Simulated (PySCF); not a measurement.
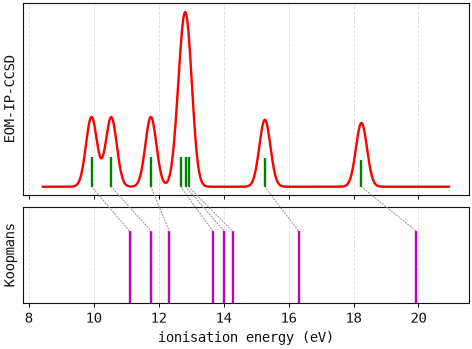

Valence photoelectron lines of GaGeH₅O, SMILES [GaH2][O][GeH3], singlet: vertical EOM-IP-CCSD/aug-cc-pVDZ (frozen core, PySCF 2.14.0, at a PBE0-D3(BJ)/def2-SVP geometry (no frequency check); 8 lines, one for each of the 8 highest orbitals, so a line of a deeper orbital can be missing among them) above, Hartree-Fock orbital energies with the sign turned below, non-relativistic; dotted lines join each line to its leading orbital. Stick heights are one-hole weights (summed over degenerate lines), not cross-sections; Gaussian width 0.40 eV.

Q: Do correlation and relaxation change the order of the lines?

A: Not among these holes, which come in the order of the orbitals, HOMO, HOMO−1, HOMO−2, HOMO−3, HOMO−4, HOMO−5, HOMO−6, HOMO−7. Some lines lie within 0.1 eV of each other, so their order isn't settled.

Q: What is the first vertical ionisation energy, and how far is Koopmans' value off?

A: 9.93 eV from the HOMO; Koopmans gives 11.11 eV, 1.18 eV too high.

Caveats: small basis, so the lines can lie some tenths of an eV too low.

Time and hardware: the PySCF run behind this (8 atoms in its input) took 3.7 min of wall time on one thread of Arm Neoverse V2, with a peak memory of 2.1 GiB. The host was shared with other jobs.
